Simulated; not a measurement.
**Single-point calculation, with input and output: Zn₄₈O₄₇ (part 1 of 2)**

The run: single-point calculation of Zn₄₈O₄₇ (defect cell, 95 atoms in the cell). Method and program: DFT, HSE06, PAW, plane waves (unnamed code).

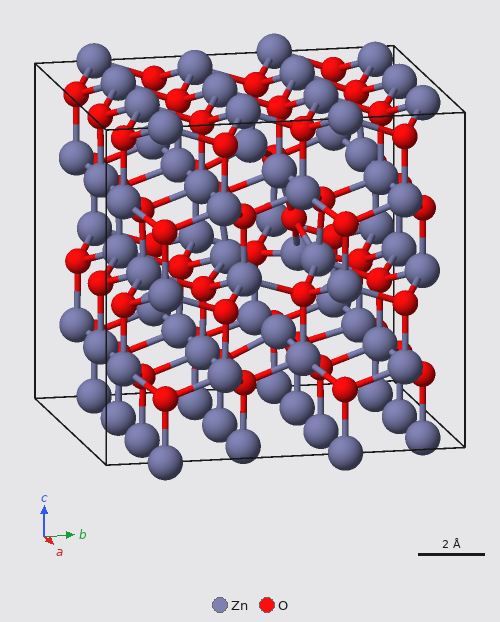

Fig. 1: The input geometry (ball-and-stick view of the cell of the calculation, seen slightly off an axis). An atom can appear more than once, as a periodic image. Near neighbours in the periodic cell (some may lie outside the picture): Zn has 4 O at 1.91 to 2.13 Å; Zn has 3 O at 1.85 to 2.04 Å; O has 4 Zn at 1.90 to 2.05 Å; O has 3 Zn at 1.85 to 2.13 Å.

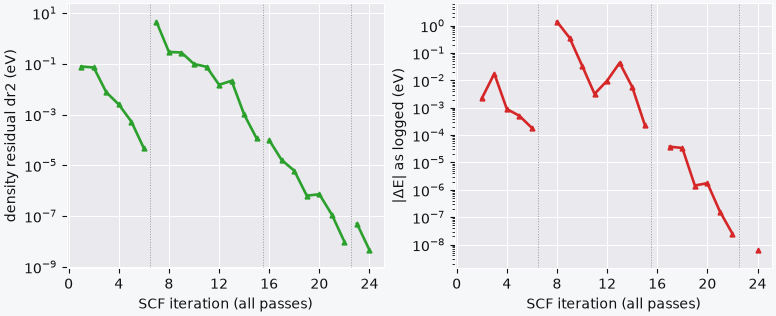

Fig. 2: Convergence of the self-consistent field: density residual dr2 and size of the energy change against the SCF iteration. The run starts with a semilocal functional; after that each stretch between dotted lines is one SCF of the hybrid functional between two exact rebuilds of the exchange operator by the outer loop. Early passes are stopped at a loose threshold. The passes take 6, 9, 7 and 2 iterations.

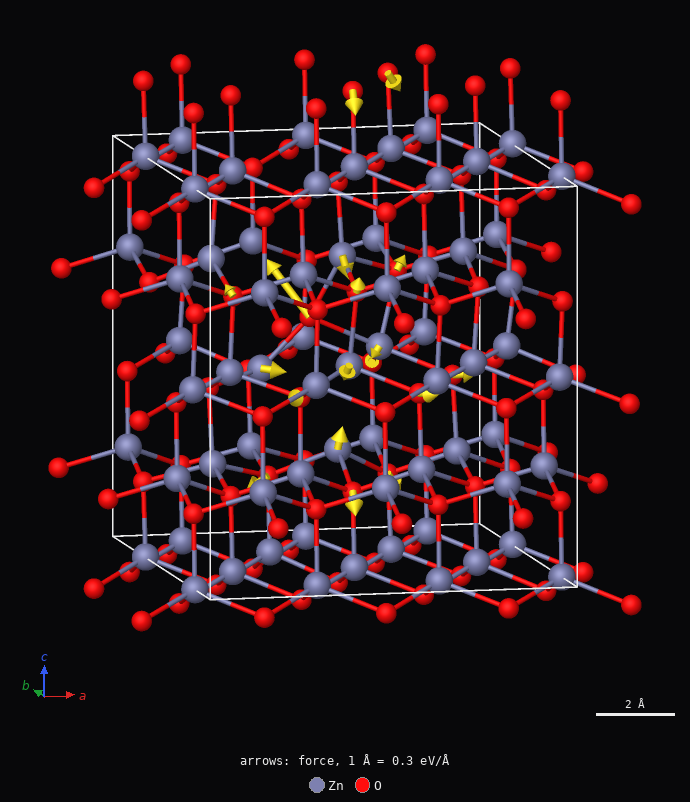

Fig. 3: Forces on the atoms as yellow arrows (ball-and-stick view of the cell of the calculation, seen at an oblique angle; bonded neighbours outside the cell are drawn too); the smallest are left out. The largest act on O62 (0.57 eV/Å); O59, O61 (0.23 eV/Å); O67, O87 (0.22 eV/Å); Zn37 (0.21 eV/Å), among others. Atoms are counted from 1 in the order of the input and aren't labelled in the picture. 

The input that produced these results follows, with the program's output.

**The input**
```yaml
crystal:
  lattice:
    - [9.689772, 0.000000, 0.000000]
    - [0.000000, 11.188785, 0.000000]
    - [0.000000, 0.000000, 10.429038]
  atoms:
    - { symbol: Zn, position: [0.166556, 0.083933, 0.248649] }
    - { symbol: Zn, position: [0.170037, 0.081709, 0.747609] }
    - { symbol: Zn, position: [0.998098, 0.331671, 0.250131] }
    - { symbol: Zn, position: [0.004144, 0.327379, 0.748813] }
    - { symbol: Zn, position: [0.500216, 0.083929, 0.249234] }
    - { symbol: Zn, position: [0.504948, 0.084396, 0.747869] }
    - { symbol: Zn, position: [0.335364, 0.334444, 0.250829] }
    - { symbol: Zn, position: [0.342059, 0.330739, 0.747395] }
    - { symbol: Zn, position: [0.160684, 0.580268, 0.242397] }
    - { symbol: Zn, position: [0.153365, 0.568728, 0.756647] }
    - { symbol: Zn, position: [0.997868, 0.833583, 0.249302] }
    - { symbol: Zn, position: [0.002078, 0.832228, 0.748469] }
    - { symbol: Zn, position: [0.831358, 0.082525, 0.249330] }
    - { symbol: Zn, position: [0.835963, 0.080690, 0.749406] }
    - { symbol: Zn, position: [0.664814, 0.334883, 0.251725] }
    - { symbol: Zn, position: [0.674031, 0.330552, 0.749027] }
    - { symbol: Zn, position: [0.501400, 0.579220, 0.268721] }
    - { symbol: Zn, position: [0.514018, 0.579049, 0.751037] }
    - { symbol: Zn, position: [0.332505, 0.836295, 0.241265] }
    - { symbol: Zn, position: [0.340997, 0.845958, 0.751134] }
    - { symbol: Zn, position: [0.827024, 0.583096, 0.253189] }
    - { symbol: Zn, position: [0.843737, 0.579337, 0.751781] }
    - { symbol: Zn, position: [0.663961, 0.829715, 0.251068] }
    - { symbol: Zn, position: [0.672515, 0.830672, 0.749752] }
    - { symbol: Zn, position: [0.996342, 0.166709, 0.497756] }
    - { symbol: Zn, position: [0.001980, 0.164263, 0.999232] }
    - { symbol: Zn, position: [0.334194, 0.170897, 0.497443] }
    - { symbol: Zn, position: [0.335656, 0.165620, 0.999289] }
    - { symbol: Zn, position: [0.164352, 0.416767, 0.496497] }
    - { symbol: Zn, position: [0.170388, 0.411964, 0.999899] }
    - { symbol: Zn, position: [0.985356, 0.667526, 0.496873] }
    - { symbol: Zn, position: [0.000969, 0.666622, 0.001236] }
    - { symbol: Zn, position: [0.663602, 0.171290, 0.498000] }
    - { symbol: Zn, position: [0.668463, 0.165786, 0.999862] }
    - { symbol: Zn, position: [0.495569, 0.438270, 0.499230] }
    - { symbol: Zn, position: [0.503298, 0.414980, 0.999191] }
    - { symbol: Zn, position: [0.316236, 0.670400, 0.461256] }
    - { symbol: Zn, position: [0.338909, 0.663501, 0.003879] }
    - { symbol: Zn, position: [0.160966, 0.920232, 0.496133] }
    - { symbol: Zn, position: [0.167326, 0.915148, 0.997035] }
    - { symbol: Zn, position: [0.828830, 0.418867, 0.499274] }
    - { symbol: Zn, position: [0.836465, 0.414152, 0.001709] }
    - { symbol: Zn, position: [0.637282, 0.661995, 0.508126] }
    - { symbol: Zn, position: [0.669223, 0.664147, 0.000121] }
    - { symbol: Zn, position: [0.496254, 0.916131, 0.496505] }
    - { symbol: Zn, position: [0.503765, 0.915779, 0.998219] }
    - { symbol: Zn, position: [0.825715, 0.915625, 0.497964] }
    - { symbol: Zn, position: [0.834215, 0.915191, 0.000602] }
    - { symbol: O, position: [0.998666, 0.165359, 0.188332] }
    - { symbol: O, position: [0.003281, 0.162482, 0.687483] }
    - { symbol: O, position: [0.333221, 0.167440, 0.188674] }
    - { symbol: O, position: [0.336169, 0.163838, 0.687114] }
    - { symbol: O, position: [0.165830, 0.413412, 0.187932] }
    - { symbol: O, position: [0.172635, 0.412748, 0.686938] }
    - { symbol: O, position: [0.994668, 0.666536, 0.189300] }
    - { symbol: O, position: [0.011182, 0.665884, 0.686557] }
    - { symbol: O, position: [0.666156, 0.168118, 0.189031] }
    - { symbol: O, position: [0.671564, 0.164474, 0.687475] }
    - { symbol: O, position: [0.499693, 0.418478, 0.187308] }
    - { symbol: O, position: [0.508551, 0.410504, 0.688251] }
    - { symbol: O, position: [0.333916, 0.664325, 0.193490] }
    - { symbol: O, position: [0.439372, 0.634756, 0.591832] }
    - { symbol: O, position: [0.163482, 0.917214, 0.185498] }
    - { symbol: O, position: [0.171684, 0.911997, 0.686480] }
    - { symbol: O, position: [0.832897, 0.416712, 0.190537] }
    - { symbol: O, position: [0.841221, 0.414119, 0.689047] }
    - { symbol: O, position: [0.660287, 0.663858, 0.188857] }
    - { symbol: O, position: [0.685399, 0.665752, 0.695503] }
    - { symbol: O, position: [0.500685, 0.917602, 0.186518] }
    - { symbol: O, position: [0.506398, 0.915919, 0.686932] }
    - { symbol: O, position: [0.829989, 0.915320, 0.189744] }
    - { symbol: O, position: [0.837545, 0.915396, 0.687448] }
    - { symbol: O, position: [0.165893, 0.087029, 0.438147] }
    - { symbol: O, position: [0.169371, 0.081478, 0.936952] }
    - { symbol: O, position: [0.996135, 0.334084, 0.439492] }
    - { symbol: O, position: [0.003139, 0.331262, 0.938007] }
    - { symbol: O, position: [0.498848, 0.083857, 0.438507] }
    - { symbol: O, position: [0.501767, 0.081955, 0.937348] }
    - { symbol: O, position: [0.335552, 0.339483, 0.440499] }
    - { symbol: O, position: [0.336613, 0.331793, 0.936871] }
    - { symbol: O, position: [0.150484, 0.582165, 0.432741] }
    - { symbol: O, position: [0.170778, 0.582134, 0.939492] }
    - { symbol: O, position: [0.995593, 0.834554, 0.438707] }
    - { symbol: O, position: [0.001028, 0.831772, 0.937473] }
    - { symbol: O, position: [0.829296, 0.083406, 0.438702] }
    - { symbol: O, position: [0.834945, 0.081518, 0.938919] }
    - { symbol: O, position: [0.659298, 0.338958, 0.440795] }
    - { symbol: O, position: [0.670263, 0.332045, 0.938745] }
    - { symbol: O, position: [0.501675, 0.581879, 0.935181] }
    - { symbol: O, position: [0.326707, 0.840723, 0.430500] }
    - { symbol: O, position: [0.335558, 0.828892, 0.935930] }
    - { symbol: O, position: [0.816188, 0.586418, 0.442384] }
    - { symbol: O, position: [0.837520, 0.580707, 0.940934] }
    - { symbol: O, position: [0.660416, 0.828438, 0.440251] }
    - { symbol: O, position: [0.668612, 0.831116, 0.939325] }
  symmetry: { detect: false }
kpoints:
  mp_grid: { grid: [1, 1, 1], shift: [0.25, 0.25, 0.25] }
hamiltonian:
  xc: hse06
scf:
  occupations: { method: fermi_dirac, width: 0.01 }
output:
  forces: true
  eigenvalues: true
  populations: true
  eigenstates: { kpoints: [[0.25, 0.25, 0.25]], e_range: [-6.0, 6.0], localisation: true }
  write_density: true
  write_potential: true
  elf: true
  volumetric_format: npy
```

Run as:
```bash
dft run in.yaml --threads 4 --pin off --max-ram 61750MiB --runs-dir r --events-out ev --progress --plain --backend cuda --devices 0, --max-vram 37GiB
```

**What the program printed**
```
Pseudopotentials: kind: paw
Functional definition: HSE06
  parameter a = 0.25
  parameter omega = 0.11/bohr
  exchange = pbe_x - a*pbe_x_sr(omega) + a*exact_x_sr(omega)
  correlation = pbe_c
Crystal: 95 atoms, lattice volume = 1130.683 Å³
Basis set: ecut = 420 eV, 22135 PW (Γ), exchange–correlation on 144×150×144 points (8 copies of the dense FFT grid, shifted against one another)
Bands: 524, of which v1, the nominal top of the filled ones, is band 429 counted from 1 (428 counted from 0)
Symmetry: 1 space group operations
k-points: 1
Non-local potential: Zn, projectors of the file, l = 0: 2, l = 1: 2, l = 2: 3, l = 3: 1
Non-local potential: O, projectors of the file, l = 0: 2, l = 1: 2, l = 2: 1
PAW form: soft (Blöchl's): semilocal exchange-correlation on the pseudo side does not see the compensation charge
PAW frozen core: Zn, regenerated for the run's functional, and the local potential with it (the file was generated under x = pbe(κ = 0.804, μ = 0.2195149727645171), c = pbe(β = 0.06672455060314922))
PAW frozen core: O, regenerated for the run's functional, and the local potential with it (the file was generated under x = pbe(κ = 0.804, μ = 0.2195149727645171), c = pbe(β = 0.06672455060314922))
PAW one-centre angular grid: Zn, 590 points (default); XC on 64 Gauss nodes
PAW one-centre angular grid: O, 110 points (default); XC on 96 Gauss nodes
Initial density: superposition of atomic densities (neutral atoms: chi_scale 0, normalization atom), corrected by the library's trained network
Initial wavefunctions: pseudopotential atomic-orbital guess
Functional: x = pbe(κ = 0.804, μ = 0.2195149727645171), c = pbe(β = 0.06672455060314922), warm-up for x = pbe(κ = 0.804, μ = 0.2195149727645171) + 0.25 (exact − pbe) at short range (hse, ω = 0.20786987370883472 Å⁻¹), c = pbe(β = 0.06672455060314922); HSE06 as pw.x's `hse` composes it (authors' and Libxc's form: `xc: wpbeh`)
SCF iter   1: F=—  HF=-185996.981670 eV  |F-HF|=—  |Δ(HF+E_count)|=         —  Δρ=2.95e-3  dr2=7.82e-2  ethr=1.77e-3  ⟨swp⟩=11.0  Hψ=2406  notcnv=0
preconditioner: auto → none  [insulator: Δε(μ)=0.914 eV  Ē_g=12.630 eV  σ=0.010 eV  W_gap=1.00  n_scr=336 (ndim 8)  ℏωp=32.3 eV  f_vac=0.032  D(μ)=0.00/eV (n_scr^D=0)]
SCF iter   2: F=—  HF=-185996.983849 eV  |F-HF|=—  |Δ(HF+E_count)|=   2.18e-3  Δρ=2.60e-3  dr2=7.16e-2  ethr=9.12e-6  ⟨swp⟩=9.0  Hψ=2094  notcnv=0  defer=3
SCF iter   3: F=—  HF=-185996.966143 eV  |F-HF|=—  |Δ(HF+E_count)|=   1.77e-2  Δρ=8.75e-4  dr2=7.57e-3  ethr=8.35e-6  ⟨swp⟩=7.0  Hψ=1342  notcnv=0  defer=1
SCF iter   4: F=—  HF=-185996.967043 eV  |F-HF|=—  |Δ(HF+E_count)|=   9.00e-4  Δρ=4.66e-4  dr2=2.49e-3  ethr=8.82e-7  ⟨swp⟩=7.0  Hψ=1423  notcnv=0  defer=3
SCF iter   5: F=—  HF=-185996.967551 eV  |F-HF|=—  |Δ(HF+E_count)|=   5.08e-4  Δρ=2.57e-4  dr2=5.31e-4  ethr=2.90e-7  ⟨swp⟩=7.0  Hψ=1130  notcnv=0  defer=1
iter 6 solved again at ethr=5.78e-9 eV; its pass at ethr=6.19e-8 eV (dr2=4.96e-5 eV) is discarded
SCF iter   6: F=-185996.967793 eV  HF=-185996.967734 eV  |F-HF|=5.92e-5  |Δ(HF+E_count)|=   1.83e-4  Δρ=9.41e-5  dr2=4.70e-5  ethr=5.78e-9  ⟨swp⟩=5.0  Hψ=2017  notcnv=0  defer=1
SCF 1 stopped early in 6 iterations: F = -185996.967793 eV  dr2 = 4.70e-5
  greatest PAW one-centre occupation: 0.988 electrons in one spin orbital (limit 2), on the Zn atom at site 36 (counted from 0), in its partial waves of l = 2
Initial density: handed on by an earlier stage of this run
Initial wavefunctions: those handed on with the density
Functional: x = pbe(κ = 0.804, μ = 0.2195149727645171) + 0.25 (exact − pbe) at short range (hse, ω = 0.20786987370883472 Å⁻¹), c = pbe(β = 0.06672455060314922); HSE06 as pw.x's `hse` composes it (authors' and Libxc's form: `xc: wpbeh`)
Exchange kernel: α = 0.2500, screened, ω = 0.2079 Å⁻¹, Wigner–Seitz truncation, v(0) = 922.7512 eV·Å³, q-mesh 1×1×1, nearest image of the exchange supercell L = 9.69 Å, pair-density grid 48×54×50, without the augmentation charges, whose exchange is taken in its separable form (sized by the pseudopotential files, 72×75×72 at the most), smooth part of the exchange summed in real space on grids 54×60
Frozen-core exchange: fock
SCF iter   1: F=—  HF=-185991.363631 eV  |F-HF|=—  |Δ(HF+E_count)|=         —  Δρ=2.70e-2  dr2=4.58e0  ethr=5.48e-8  ⟨swp⟩=15.0  Hψ=3478  notcnv=0
preconditioner: auto → none  [insulator: Δε(μ)=1.471 eV  Ē_g=15.606 eV  σ=0.010 eV  W_gap=1.00  n_scr=336 (ndim 8)  ℏωp=32.3 eV  f_vac=0.032  D(μ)=0.00/eV (n_scr^D=0)]
SCF iter   2: F=—  HF=-185989.965879 eV  |F-HF|=—  |Δ(HF+E_count)|=    1.40e0  Δρ=5.04e-3  dr2=2.94e-1  ethr=5.48e-8  ⟨swp⟩=6.0  Hψ=2656  notcnv=0
SCF iter   3: F=—  HF=-185990.328491 eV  |F-HF|=—  |Δ(HF+E_count)|=   3.63e-1  Δρ=6.07e-3  dr2=2.78e-1  ethr=5.48e-8  ⟨swp⟩=6.0  Hψ=2592  notcnv=0
SCF iter   4: F=—  HF=-185990.293531 eV  |F-HF|=—  |Δ(HF+E_count)|=   3.50e-2  Δρ=2.75e-3  dr2=9.82e-2  ethr=5.48e-8  ⟨swp⟩=6.0  Hψ=2448  notcnv=0
SCF iter   5: F=—  HF=-185990.290317 eV  |F-HF|=—  |Δ(HF+E_count)|=   3.21e-3  Δρ=1.84e-3  dr2=7.65e-2  ethr=5.48e-8  ⟨swp⟩=6.0  Hψ=2276  notcnv=0
SCF iter   6: F=—  HF=-185990.280583 eV  |F-HF|=—  |Δ(HF+E_count)|=   9.73e-3  Δρ=5.99e-4  dr2=1.49e-2  ethr=5.48e-8  ⟨swp⟩=5.0  Hψ=2040  notcnv=0
SCF iter   7: F=—  HF=-185990.324346 eV  |F-HF|=—  |Δ(HF+E_count)|=   4.38e-2  Δρ=1.28e-3  dr2=2.14e-2  ethr=5.48e-8  ⟨swp⟩=6.0  Hψ=2058  notcnv=0
SCF iter   8: F=—  HF=-185990.318551 eV  |F-HF|=—  |Δ(HF+E_count)|=   5.80e-3  Δρ=2.72e-4  dr2=1.01e-3  ethr=5.48e-8  ⟨swp⟩=5.0  Hψ=2026  notcnv=0
SCF iter   9: F=-185990.318284 eV  HF=-185990.318308 eV  |F-HF|=2.43e-5  |Δ(HF+E_count)|=   2.43e-4  Δρ=7.08e-5  dr2=1.14e-4  ethr=5.48e-8  ⟨swp⟩=4.0  Hψ=1256  notcnv=0
SCF 2 stopped early in 9 iterations: F = -185990.318284 eV  dr2 = 1.14e-4
  Residual-converged pass: ⟨swp⟩=4.0  Hψ=1533  notcnv=0  max |occ|·‖R‖ = 4.9e-6 eV (tolerance 6.7e-6 eV)  dr2=1.13e-4  dr2_onsite=5.24e-6  max |Δocc| = 0.0e0
  greatest PAW one-centre occupation: 0.990 electrons in one spin orbital (limit 2), on the Zn atom at site 36 (counted from 0), in its partial waves of l = 2
hybrid outer 1: dexx = +6.022e-1 eV, tail = 1.63e-3 eV
```

Time and hardware: the HSE06 single point behind this (95 atoms in its input) took 1.7 min (wall time) on one NVIDIA H100 GPU, with 4 threads of AMD EPYC 7R13. The host was shared, so the time is rough. The unnamed code was a development build.
